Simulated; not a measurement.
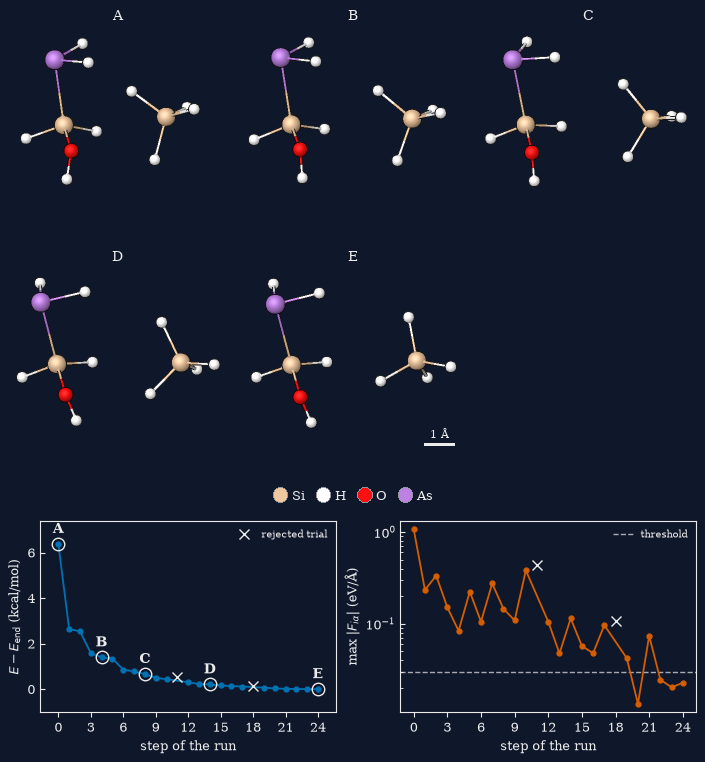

Frames of a relaxation of Si₂AsH₉O, marked on the history of the run. A ball-and-stick model, seen face on.

The run was meant to prepare an end point of a later path (reaction) calculation, from a guessed geometry; whether the relaxed structure still is that end point isn't judged here.

Computed with RKS PBE/def2-SVP. Set-up: no spin polarisation; force threshold 0.03 eV/Å; at most 50 steps.

**Describe the path.**

Over 22 accepted moves (24 points after the start) the energy falls by 6.38 kcal/mol. Largest force component: 1.1 eV/Å at the start, 0.023 eV/Å at the end. The line search rejected the trial steps at points 11, 18 of the run, counted from 0. The forces were under the threshold at step 20 (counted from 0), but the run went on from there. The largest moves after the best rigid fit, 1.51 Å, are those of H atoms. By element the largest moves are H 1.51 Å, As 0.62 Å, Si 0.57 Å, O 0.35 Å. Near-neighbour distances that change, for instance: As–Si 2.323 → 2.379 Å, H–Si 1.455 → 1.504 Å, As–H 1.534 → 1.542 Å, H–Si 1.509 → 1.503 Å. Among the angles between lasting bonds that change: Si–As–H 93.4° → 89.5°, H–Si–H 111.7° → 109.4°, Si–O–H 113.3° → 115.5°. Among other motions, groups turn about As–Si by about 45°, O–Si by about 25°. From step 0 to 4: an H atom moves most (0.41 Å), energy −4.98 kcal/mol. From step 4 to 8: an H atom moves most (0.57 Å), energy −0.73 kcal/mol. From step 8 to 14: an H atom moves most (0.59 Å), energy −0.45 kcal/mol. From step 14 to 24: an H atom moves most (0.50 Å), energy −0.21 kcal/mol.

| step | E − E(0), kcal/mol | largest force component, eV/Å | note |
| --- | --- | --- | --- |
| 0 | 0.00 | 1.0698 |  |
| 1 | -3.74 | 0.2341 |  |
| 2 | -3.84 | 0.3359 |  |
| 3 | -4.79 | 0.1510 |  |
| 4 | -4.98 | 0.0838 |  |
| 5 | -5.03 | 0.2243 |  |
| 6 | -5.52 | 0.1055 |  |
| 7 | -5.60 | 0.2757 |  |
| 8 | -5.72 | 0.1457 |  |
| 9 | -5.89 | 0.1092 |  |
| 10 | -5.94 | 0.3825 |  |
| 11 | -5.85 | 0.4408 | rejected |
| 12 | -6.07 | 0.1054 |  |
| 13 | -6.15 | 0.0475 |  |
| 14 | -6.17 | 0.1145 |  |
| 15 | -6.21 | 0.0572 |  |
| 16 | -6.24 | 0.0478 |  |
| 17 | -6.26 | 0.0967 |  |
| 18 | -6.23 | 0.1083 | rejected |
| 19 | -6.31 | 0.0422 |  |
| 20 | -6.34 | 0.0134 |  |
| 21 | -6.36 | 0.0739 |  |
| 22 | -6.37 | 0.0245 |  |
| 23 | -6.38 | 0.0203 |  |
| 24 | -6.38 | 0.0227 |  |

Timing: the PBE/def2-SVP relaxation behind this (13 atoms in its input) took 61 s of wall time on 4 threads of Arm Neoverse N1, with a peak memory of 0.19 GiB. Launch command: `dft run input.yaml --threads 4 --pin off --max-ram 5120MiB --backend cpu --events-out ev --progress --plain --runs-dir out`. The host was shared with other jobs. The program was a development build.
